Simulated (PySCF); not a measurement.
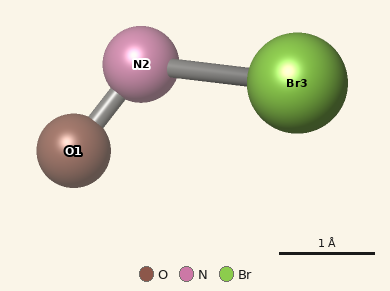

Starting structure of NOBr. The picture is a ball-and-stick view, seen at a tilt.

The start comes from GFN2-xTB. Its atoms were then displaced at random by about 0.01 Å.

Method: PBE0-D3(BJ)/def2-SVP geometry optimisation, gas phase in PySCF 2.14.0, density-fitted response routines.

```xyz
3

O    -1.1579   -0.3370    0.0017
N    -0.3449    0.4814   -0.0141
Br    1.5088   -0.1794   -0.0067
```

Predict the outcome.

Answer. Br3 moves most after the best rigid fit: 0.10 Å. By element the largest moves are Br 0.10 Å, N 0.07 Å, O 0.03 Å. Among the contacts that change: N2–Br3 1.968 → 2.133 Å, O1–N2 1.154 → 1.129 Å. Over 4 geometry steps the energy falls by 11.3 kJ/mol. Cost: 5.2 s on 1 thread of Arm Neoverse V1 (shared host).

Final geometry:

```xyz
3

O    -1.1912   -0.3276    0.0016
N    -0.4112    0.4888   -0.0141
Br    1.6084   -0.1961   -0.0066
```

The end point in the same view:

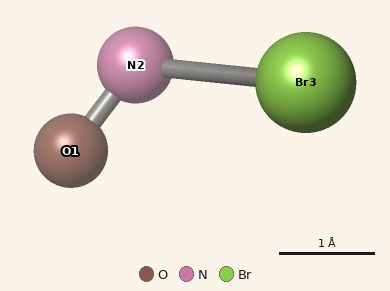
